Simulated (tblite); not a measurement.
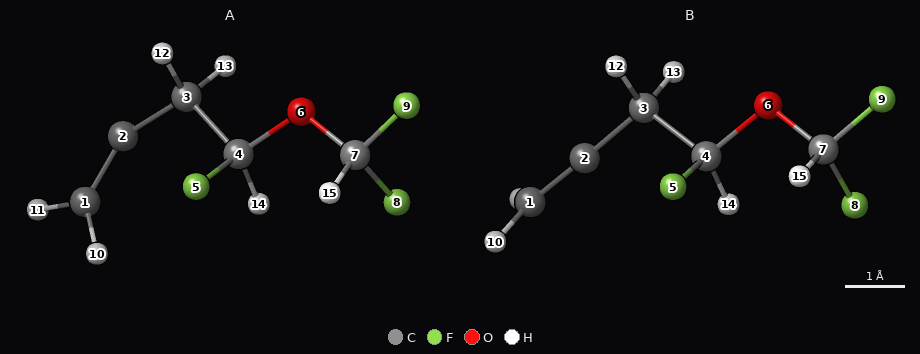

Two geometries of C5H6F3O (multiplicity 2), drawn at one scale. One is the start of a relaxation, the other its converged end. Style: ball-and-stick. Shown at a tilt.

All numbers below come from tblite 0.8.0, GFN2-xTB geometry optimisation, gas phase. 

**Which geometry has the lower energy?**

Structure A is the relaxed one. After 94 geometry steps the energy has fallen by 7.68 kcal/mol. H10 moves most after the best rigid fit: 1.09 Å. Largest moves by element: H 1.09 Å, C 0.43 Å, F 0.35 Å, O 0.16 Å. Among the contacts that change: O6–C7 1.408 → 1.361 Å, C4–O6 1.425 → 1.395 Å, C7–F9 1.353 → 1.333 Å, C1–C2 1.306 → 1.291 Å. Bond angles that change, for instance: C1–C2–C3 178.3° → 143.7°, C4–O6–C7 109.1° → 115.5°, H10–C1–H11 119.6° → 114.0°. The run took 0.44 s on 1 thread of Arm Neoverse V2 (shared host).
